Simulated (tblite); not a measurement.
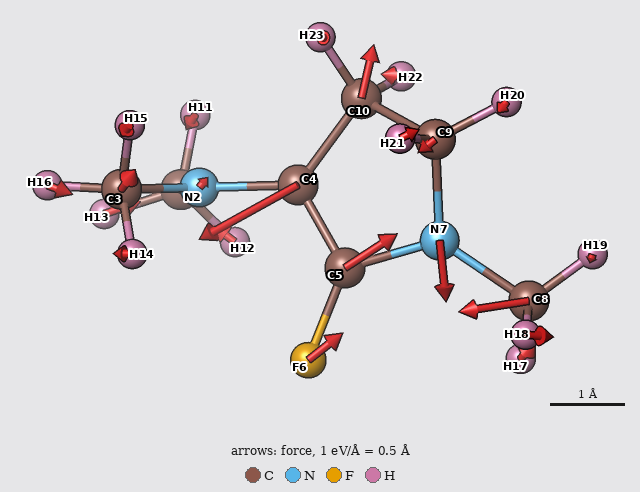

Starting geometry of C7H13FN2 with the computed forces as red arrows. The picture is a ball-and-stick view, seen at a tilt.

Level of theory: GFN2-xTB geometry optimisation, gas phase (tblite 0.8.0). 

Q: Is this structure relaxed? If not, where do the atoms go?

A: It isn't relaxed: the largest force vector, on a C atom, is 3.35 eV/Å. The final displacements have little in common with the starting forces (cosine between the two patterns 0.13). An H atom moves most after the best rigid fit: 2.09 Å. Largest moves by element: H 2.09 Å, F 1.18 Å, C 1.02 Å, N 0.38 Å. Among the contacts that change: C–N 1.441 → 1.395 Å, C–H 1.124 → 1.087 Å, C–C 1.478 → 1.513 Å, C–N 1.469 → 1.445 Å. Bond angles that change, for instance: F–C–N 126.7° → 116.2°, N–C–C 120.7° → 131.1°, C–N–C 128.1° → 117.8°. Among other motions, torsion angles change about C–C by about 55°, C–C by about 35°. After 182 geometry steps the energy has fallen by 122.4 kJ/mol. Cost: 1.3 s on 1 thread of Arm Neoverse V2 (shared host).
